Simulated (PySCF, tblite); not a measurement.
# C3H7BCl2O: a rotation path, then NMR shifts on frames, part 2 of 2

tblite 0.8.0 and PySCF 2.14.0. Atoms count from 0. Earlier steps stand in the parts before.

### 5 NMR shieldings: image 5, PBE0/pcSseg-1

The job: settings as JSON, then the geometry in Å.

```
{"job": {"kind": "nmr", "xc": "PBE0", "basis": "pcSseg-1", "pop": false}, "charge": 0, "multiplicity": 1}
Cl     3.124400     1.417600    -0.180100
B      2.306200    -0.086000    -0.483000
O      1.173400    -0.407400     0.102700
C      0.426600     0.375200     1.016100
C     -1.010200     0.539300     0.517600
C     -1.722200    -0.806900     0.358400
Cl    -2.114500    -1.144400    -1.349700
H      2.778900    -0.857900    -1.223500
H      0.893500     1.357700     1.147300
H      0.434100    -0.155500     1.974800
H     -1.546400     1.166600     1.230500
H     -0.991700     1.060600    -0.440500
H     -1.085400    -1.626600     0.688700
H     -2.667500    -0.832800     0.898500
```

Level: GIAO PBE0/pcSseg-1 NMR shielding, non-relativistic, gas phase.

Output:

```text
coarse grid: 13024 points
cycle   1  E = -1138.3461908125  dE =  7.758e-01  |g| = 5.678e-01  |ddm| = 3.185e+00
cycle   2  E = -1138.2752958319  dE =  7.089e-02  |g| = 8.589e-01  |ddm| = 9.774e-01
cycle   3  E = -1138.4073025252  dE = -1.320e-01  |g| = 1.050e-01  |ddm| = 5.980e-01
cycle   4  E = -1138.4094550928  dE = -2.153e-03  |g| = 3.276e-02  |ddm| = 1.174e-01
cycle   5  E = -1138.4096684121  dE = -2.133e-04  |g| = 7.640e-03  |ddm| = 3.198e-02
cycle   6  E = -1138.4096814775  dE = -1.307e-05  |g| = 2.449e-03  |ddm| = 7.637e-03
cycle   7  E = -1138.4096828016  dE = -1.324e-06  |g| = 7.083e-04  |ddm| = 2.334e-03
final grid: 117136 points
cycle   8  E = -1138.4594657659  dE = -4.179e-05  |g| = 1.102e-02  |ddm| = 2.572e-02
cycle   9  E = -1138.4594429339  dE =  2.283e-05  |g| = 1.567e-02  |ddm| = 1.564e-02
cycle  10  E = -1138.4594885203  dE = -4.559e-05  |g| = 1.651e-03  |ddm| = 9.609e-03
cycle  11  E = -1138.4594890183  dE = -4.980e-07  |g| = 4.273e-04  |ddm| = 1.547e-03
cycle  12  E = -1138.4594890579  dE = -3.965e-08  |g| = 9.037e-05  |ddm| = 4.187e-04
cycle  13  E = -1138.4594890598  dE = -1.843e-09  |g| = 2.842e-05  |ddm| = 1.126e-04
cycle  14  E = -1138.4594890600  dE = -1.705e-10  |g| = 7.606e-06  |ddm| = 2.632e-05
converged SCF energy = -1138.4594890600

GIAO shielding tensors (ppm)
atom      isotropic    diamagn.    paramagn.     s11        s22        s33       span
  0 Cl     801.062    1148.412    -347.350    504.986    905.599    992.602    487.616
  1 B       66.362     194.045    -127.683     50.284     57.042     91.759     41.475
  2 O      143.471     395.909    -252.438    -32.114    131.626    330.901    363.015
  3 C      118.248     244.152    -125.903     90.794    114.741    149.209     58.414
  4 C      146.212     247.370    -101.158    126.388    146.380    165.870     39.482
  5 C      140.373     245.582    -105.208    111.081    141.608    168.430     57.349
  6 Cl     815.897    1146.002    -330.104    551.587    821.182   1074.923    523.337
  7 H       26.528      28.846      -2.317     22.639     26.589     30.356      7.717
  8 H       26.501      30.000      -3.499     20.646     27.760     31.097     10.452
  9 H       27.912      29.136      -1.224     23.409     27.248     33.077      9.668
 10 H       29.492      29.923      -0.431     24.441     28.920     35.114     10.673
 11 H       29.739      30.199      -0.460     25.482     31.180     32.556      7.074
 12 H       27.897      29.001      -1.104     23.384     27.764     32.544      9.160
 13 H       27.851      28.025      -0.174     21.555     27.745     34.253     12.698
```

Run time: 19 s. Hardware: 1 thread of Intel Xeon at 2.80GHz, shared host; peak memory 0.85 GiB.

This run: δ C3 68.7, C5 46.6, C4 40.7, Cl0 149, H8 5.22, H7 5.19 ppm.

### 6 Shielding tensors: image 6, PBE0/pcSseg-1

The job: settings as JSON, then the geometry in Å.

```
{"job": {"kind": "nmr", "xc": "PBE0", "basis": "pcSseg-1", "pop": false}, "charge": 0, "multiplicity": 1}
Cl     3.122000     1.408800    -0.214800
B      2.273400    -0.069100    -0.565300
O      1.146300    -0.394400     0.026500
C      0.440100     0.351700     0.998600
C     -1.020500     0.541800     0.586200
C     -1.751600    -0.780300     0.375400
Cl    -1.595100    -1.347500    -1.310100
H      2.721600    -0.816500    -1.344800
H      0.915900     1.327600     1.149500
H      0.488800    -0.216800     1.934700
H     -1.517500     1.103700     1.379100
H     -1.067000     1.132500    -0.330100
H     -1.338100    -1.566000     1.007200
H     -2.819100    -0.676000     0.565700
```

Level: GIAO PBE0/pcSseg-1 NMR shielding, non-relativistic, gas phase.

Output:

```text
coarse grid: 13024 points
cycle   1  E = -1138.3456758453  dE =  7.824e-01  |g| = 5.717e-01  |ddm| = 3.188e+00
cycle   2  E = -1138.2724088761  dE =  7.327e-02  |g| = 8.688e-01  |ddm| = 1.003e+00
cycle   3  E = -1138.4080561853  dE = -1.356e-01  |g| = 1.061e-01  |ddm| = 6.148e-01
cycle   4  E = -1138.4102542015  dE = -2.198e-03  |g| = 3.264e-02  |ddm| = 1.171e-01
cycle   5  E = -1138.4104634201  dE = -2.092e-04  |g| = 7.818e-03  |ddm| = 3.146e-02
cycle   6  E = -1138.4104770285  dE = -1.361e-05  |g| = 2.498e-03  |ddm| = 7.670e-03
cycle   7  E = -1138.4104784051  dE = -1.377e-06  |g| = 7.052e-04  |ddm| = 2.351e-03
final grid: 117136 points
cycle   8  E = -1138.4607031905  dE = -4.036e-05  |g| = 1.117e-02  |ddm| = 2.419e-02
cycle   9  E = -1138.4606798365  dE =  2.335e-05  |g| = 1.589e-02  |ddm| = 1.576e-02
cycle  10  E = -1138.4607263235  dE = -4.649e-05  |g| = 1.680e-03  |ddm| = 9.688e-03
cycle  11  E = -1138.4607268441  dE = -5.206e-07  |g| = 4.256e-04  |ddm| = 1.586e-03
cycle  12  E = -1138.4607268835  dE = -3.941e-08  |g| = 8.772e-05  |ddm| = 4.129e-04
cycle  13  E = -1138.4607268852  dE = -1.721e-09  |g| = 2.874e-05  |ddm| = 1.103e-04
cycle  14  E = -1138.4607268854  dE = -1.812e-10  |g| = 7.593e-06  |ddm| = 2.745e-05
converged SCF energy = -1138.4607268854

GIAO shielding tensors (ppm)
atom      isotropic    diamagn.    paramagn.     s11        s22        s33       span
  0 Cl     803.848    1148.396    -344.548    506.504    906.488    998.552    492.048
  1 B       66.590     194.010    -127.420     50.709     57.243     91.818     41.109
  2 O      140.922     395.653    -254.731    -42.576    135.333    330.009    372.585
  3 C      116.854     243.483    -126.630     89.915    114.287    146.358     56.443
  4 C      147.604     247.606    -100.002    134.382    147.107    161.322     26.940
  5 C      137.552     245.907    -108.355    111.941    140.230    160.486     48.546
  6 Cl     819.862    1146.586    -326.724    594.342    794.439   1070.806    476.464
  7 H       26.543      28.873      -2.329     22.569     26.813     30.248      7.680
  8 H       26.388      29.876      -3.487     20.522     27.617     31.026     10.504
  9 H       27.781      29.077      -1.296     23.420     27.017     32.906      9.486
 10 H       29.841      29.704       0.137     24.668     28.663     36.192     11.525
 11 H       29.705      30.126      -0.420     26.151     29.831     33.134      6.983
 12 H       27.997      28.921      -0.923     23.517     27.195     33.280      9.763
 13 H       27.773      28.062      -0.289     21.233     27.508     34.579     13.346
```

Run time: 19 s. Hardware: 1 thread of Intel Xeon at 2.80GHz, shared host; peak memory 0.78 GiB.

This run: δ C3 70.1, C5 49.4, C4 39.3, Cl0 146, H8 5.33, H7 5.17 ppm.

### 7 Shielding tensors: image 8, PBE0/pcSseg-1

The job: settings as JSON, then the geometry in Å.

```
{"job": {"kind": "nmr", "xc": "PBE0", "basis": "pcSseg-1", "pop": false}, "charge": 0, "multiplicity": 1}
Cl     2.084200     1.670500    -0.966900
B      2.042000    -0.038300    -0.650800
O      1.349400    -0.554700     0.342900
C      0.522000     0.156500     1.244900
C     -0.825500     0.540600     0.628000
C     -1.698900    -0.653800     0.273600
Cl    -1.098700    -1.504900    -1.179900
H      2.664200    -0.763100    -1.324900
H      1.034300     1.069400     1.569900
H      0.371600    -0.502500     2.106200
H     -1.363400     1.151300     1.356400
H     -0.650200     1.145600    -0.263400
H     -1.718400    -1.385500     1.081200
H     -2.713400    -0.331700     0.040600
```

Level: GIAO PBE0/pcSseg-1 NMR shielding, non-relativistic, gas phase.

Output:

```text
coarse grid: 13024 points
cycle   1  E = -1138.3455264405  dE =  7.887e-01  |g| = 5.777e-01  |ddm| = 3.204e+00
cycle   2  E = -1138.2704854658  dE =  7.504e-02  |g| = 8.780e-01  |ddm| = 1.054e+00
cycle   3  E = -1138.4090953565  dE = -1.386e-01  |g| = 1.057e-01  |ddm| = 6.571e-01
cycle   4  E = -1138.4112870191  dE = -2.192e-03  |g| = 3.189e-02  |ddm| = 1.185e-01
cycle   5  E = -1138.4114851871  dE = -1.982e-04  |g| = 7.707e-03  |ddm| = 3.090e-02
cycle   6  E = -1138.4114982181  dE = -1.303e-05  |g| = 2.511e-03  |ddm| = 7.550e-03
cycle   7  E = -1138.4114996058  dE = -1.388e-06  |g| = 6.754e-04  |ddm| = 2.323e-03
final grid: 117136 points
cycle   8  E = -1138.4609263747  dE = -4.278e-05  |g| = 1.110e-02  |ddm| = 2.417e-02
cycle   9  E = -1138.4609030673  dE =  2.331e-05  |g| = 1.573e-02  |ddm| = 1.623e-02
cycle  10  E = -1138.4609496156  dE = -4.655e-05  |g| = 1.637e-03  |ddm| = 1.009e-02
cycle  11  E = -1138.4609500948  dE = -4.792e-07  |g| = 4.384e-04  |ddm| = 1.598e-03
cycle  12  E = -1138.4609501360  dE = -4.122e-08  |g| = 8.208e-05  |ddm| = 4.154e-04
cycle  13  E = -1138.4609501375  dE = -1.494e-09  |g| = 2.979e-05  |ddm| = 1.117e-04
cycle  14  E = -1138.4609501377  dE = -1.885e-10  |g| = 7.425e-06  |ddm| = 2.853e-05
converged SCF energy = -1138.4609501377

GIAO shielding tensors (ppm)
atom      isotropic    diamagn.    paramagn.     s11        s22        s33       span
  0 Cl     789.929    1149.291    -359.362    508.522    877.486    983.779    475.257
  1 B       65.045     194.706    -129.660     48.282     52.559     94.293     46.011
  2 O      142.417     393.904    -251.487    -38.622    135.185    330.689    369.312
  3 C      116.283     243.536    -127.253     87.624    113.257    147.967     60.343
  4 C      150.210     249.471     -99.261    139.195    150.261    161.175     21.980
  5 C      135.519     246.220    -110.701    109.715    138.708    158.134     48.419
  6 Cl     832.633    1147.435    -314.802    658.614    791.438   1047.847    389.233
  7 H       26.600      28.637      -2.037     22.996     26.452     30.353      7.357
  8 H       26.746      29.558      -2.812     22.703     27.000     30.535      7.832
  9 H       27.459      28.887      -1.428     23.342     26.616     32.418      9.077
 10 H       30.125      30.177      -0.053     25.141     28.555     36.678     11.537
 11 H       29.072      31.221      -2.149     25.163     29.018     33.035      7.872
 12 H       28.012      29.035      -1.023     22.909     27.018     34.108     11.199
 13 H       27.791      28.588      -0.796     21.391     27.242     34.741     13.350
```

Run time: 19 s. Hardware: 1 thread of Intel Xeon at 2.80GHz, shared host; peak memory 0.78 GiB.

In short: δ C3 70.6, C5 51.4, C4 36.7, Cl0 160, H7 5.12, H8 4.97 ppm.

### 8 Comparing the runs: NMR shifts

Shifts (ppm) of some atoms, chosen among heavy atoms and hydrogens apart, with basis size and wall time:

```csv
frame,C3,C5,C4,H11,H10,Cl0,Cl6,functions,time
image 0,67.1,48.4,40.7,1.97,1.84,150,87,168,19 s
image 2,66.0,45.8,41.2,1.78,2.20,149,101,168,19 s
image 5,68.7,46.6,40.7,1.98,2.23,149,134,168,19 s
image 6,70.1,49.4,39.3,2.01,1.88,146,130,168,19 s
image 8,70.6,51.4,36.7,2.65,1.59,160,117,168,19 s
```

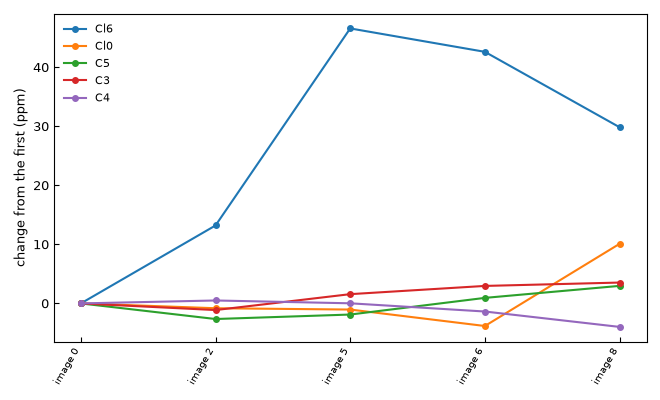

How five of the tabulated atoms move from run to run.

### 9 What came out

What follows sums up all 2 parts.

| quantity | value |
| --- | --- |
| barrier | 0.114 eV (2.6 kcal/mol) at image 5 |
| end to end (GFN2-xTB) | 0.027 eV |
| ¹³C shifts against TMS (PBE0/pcSseg-1, image 0) | 67.1, 48.4, 40.7 ppm |
| ¹H shifts against TMS (PBE0/pcSseg-1, image 0) | 5.25, 5.12, 4.15, 3.78, 3.51, 1.97, 1.84 ppm |
| ³⁵Cl shifts against HCl (PBE0/pcSseg-1, image 0) | 150, 87 ppm |
| ¹¹B shifts against BF3·OEt2 (PBE0/pcSseg-1, image 0) | 33.7 ppm |
| ¹⁷O shifts against H2O (PBE0/pcSseg-1, image 0) | 194.5 ppm |
| range of the shift of Cl6 | 87 to 134 ppm |

Along the band the dihedral turns by 104°, and the top (dihedral -115°) lies 2.6 kcal/mol above the start (GFN2-xTB, rough), so at room temperature this motion is fast. Ends this close can change order at a higher level. The top was not checked by a frequency run. Shifts at one fixed geometry are not the observed spectrum, which averages over the motion. In the first frame run (image 0): The widest tensor belongs to Cl0: span 493 ppm, with a paramagnetic part of -348 ppm. Across the 5 runs the shift of Cl6 moves most, between 87 (image 0) and 134 ppm (image 5).
